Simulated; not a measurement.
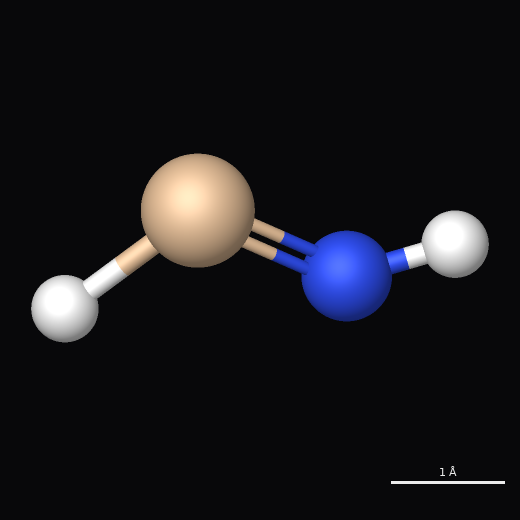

Ball-and-stick drawing of a structure. Double and triple bonds are drawn as two and three sticks. Colours: nitrogen blue, silicon light orange, hydrogen white.

Charge 0, doublet. The geometry was computed by an optimisation with PBE0-D4/def2-TZVP. No frequency run is at hand to confirm it as a minimum.

> Count the atoms of each element.

H2NSi, 4 atoms: 2 hydrogen, 1 nitrogen and 1 silicon.

> Name functional groups in it.

Among them: Si–H bond.

> Count the bonded pairs by element.

1 N–Si, 1 N–H, 1 Si–H.

More results for the same structure follow; atom numbers are the same in all pictures, views and colours differ.

Geometry

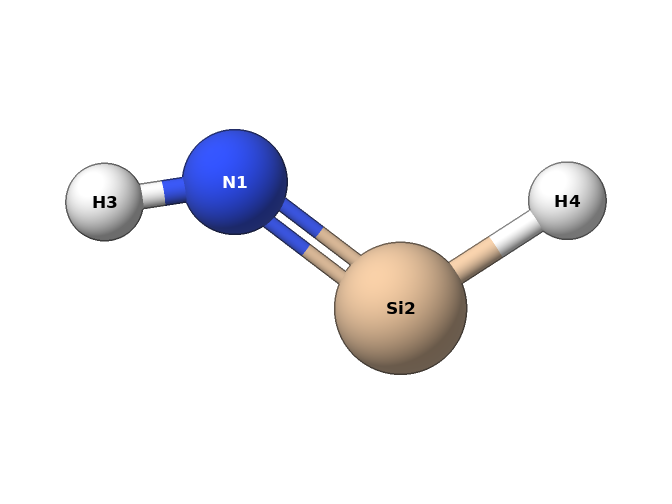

Numbered structure. No frequency run is at hand to confirm it as a minimum.

Which atoms are bonded, and how long are the bonds?

```csv
bond,length (Å),order
N1–Si2,1.594,double
N1–H3,1.008,single
Si2–H4,1.515,single
```

Electronic properties

No frequency run is at hand to confirm it as a minimum. Properties computed with UKS PBE0-D4/def2-TZVPP.

What does the calculation give?

- HOMO energy (Kohn–Sham orbital): −6.54 eV
- ⟨S²⟩ of the determinant: 0.760

Dipole moment

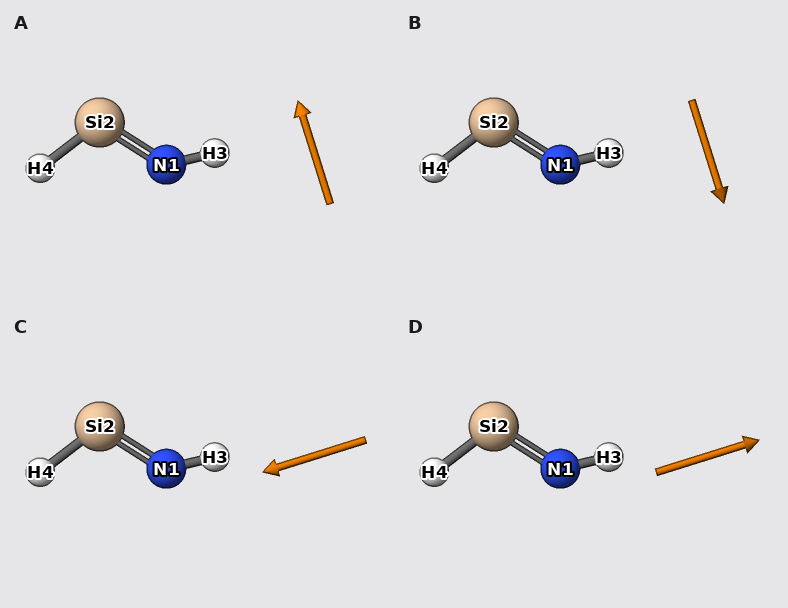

The same molecule four times, each with an arrow. No frequency run is at hand to confirm it as a minimum. Method: UKS PBE0-D4/def2-TZVP.

> Which arrow points along the dipole moment, from the negative to the positive end?

A. The dipole moment is 1.24 D; it points from the side of N1, H3 to the side of Si2 (the outermost atoms at the two ends).

Charges

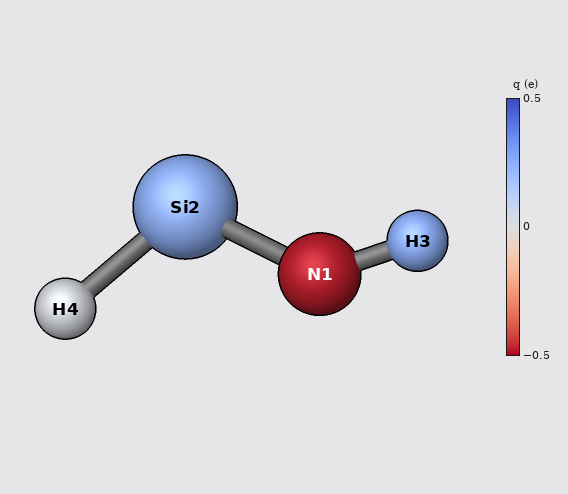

Atoms are coloured by their Mulliken charges. No frequency run is at hand to confirm it as a minimum. Method: UKS PBE0-D4/def2-TZVP.

List the Mulliken charges.

```json
{"atom": "N1", "value (e)": "−0.48"}
{"atom": "Si2", "value (e)": "0.22"}
{"atom": "H3", "value (e)": "0.24"}
{"atom": "H4", "value (e)": "0.02"}
```

Mulliken values depend strongly on the basis set and can even reverse the polarity of a bond.

Wall-clock times with 4 atoms in the input: PBE0-D4/def2-TZVPP, 1.4 s; PBE0-D4/def2-TZVP relaxation, 25 s. They ran on 2 threads of Intel Xeon Platinum 8259CL. Launch command: `dft run in.yaml --threads 2 --pin off --events-out ev --progress --plain --max-ram 4352MiB`. Each time covers all that its run computed. The hosts were shared with other jobs. The program was a development build.
